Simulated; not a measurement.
# Abstraction of F: NOF + CH3O → NO + CH3FO

Species: NOF (nitrosyl fluoride) `O=NF`, singlet; CH3O (hydroxymethyl radical) `[CH2]O`, doublet; NO (nitric oxide), doublet; CH3FO `OCF`, singlet. A radical takes F: the energy is the difference in strength between the N–F bond broken and the C–F bond made.

Shapes, held fixed at every level: PBE0-D4/def2-TZVP. Flexible molecules stand in one conformer, not always the lowest. Programs: an electronic-structure code. The zero-point and thermal change to 298 K, harmonic and unscaled (PBE0-D4/def2-TZVP), is +11.1 kJ/mol.

| level | kind | ΔH(298 K) (kJ/mol) | less CCSD(T)/CBS estimate | core time (sum over the molecules) |
| --- | --- | --- | --- | --- |
| MP2/def2-TZVPP | perturbation theory | -233.1 | -0.6 | – |
| HF/def2-TZVPP | Hartree–Fock | -301.0 | -68.5 | – |
| PBE-D4/def2-TZVPP | GGA | -179.1 | +53.4 | 7 s |
| r2SCAN-D4/def2-TZVPP | meta-GGA | -193.6 | +38.9 | 15 s |
| B3LYP-D4/def2-TZVPP | global hybrid | -215.8 | +16.7 | 7.6 s |
| PBE0-D4/def2-TZVPP | global hybrid | -219.0 | +13.5 | 6.3 s |
| wB97X-V/def2-TZVPP | range-separated hybrid | -232.8 | -0.3 | 20 s |
| CCSD(T)/CBS estimate | coupled cluster or CI | -232.5 | 0.0 | 2.1 min |

The highest level, CCSD(T)/CBS estimate, gives ΔH(298 K) = -232.5 kJ/mol; the levels span -301.0 to -179.1. The column of differences is taken from that level and isn't an error. No measured value is set beside it here. Spin contamination: NO (⟨S²⟩ up to 0.78). Open shells run unrestricted. The CBS estimate extrapolates MP2 from def2-TZVPP and def2-QZVPP and adds CCSD(T) − MP2 in the triple-zeta set, cores frozen. Core time is wall time times threads, on shared x86 and Arm servers, and rough.

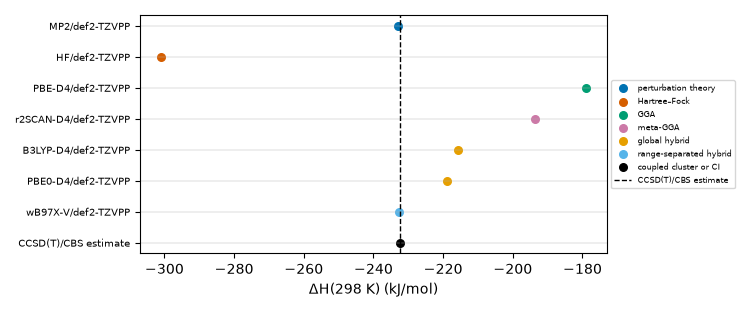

The values of the table, level by level.

Time and hardware: 28 of the runs behind this (inputs of 2 to 6 atoms) took 0.4 to 24 s of wall time each (median 1.2 s), on 2 threads of AMD EPYC 7R13 (where recorded). For example: PBE-D4/def2-TZVPP single point (4 runs), 0.56 to 1.1 s each; B3LYP-D4/def2-TZVPP single point (4 runs), 0.5 to 1.2 s each; wB97X-V/def2-TZVPP single point (4 runs), 1.1 to 3.6 s each; PBE0-D4/def2-TZVP vibrational analysis (4 runs), 3.5 to 24 s each. Each time covers all that its run computed. Some hosts were shared, so the times are rough. The program was a development build.
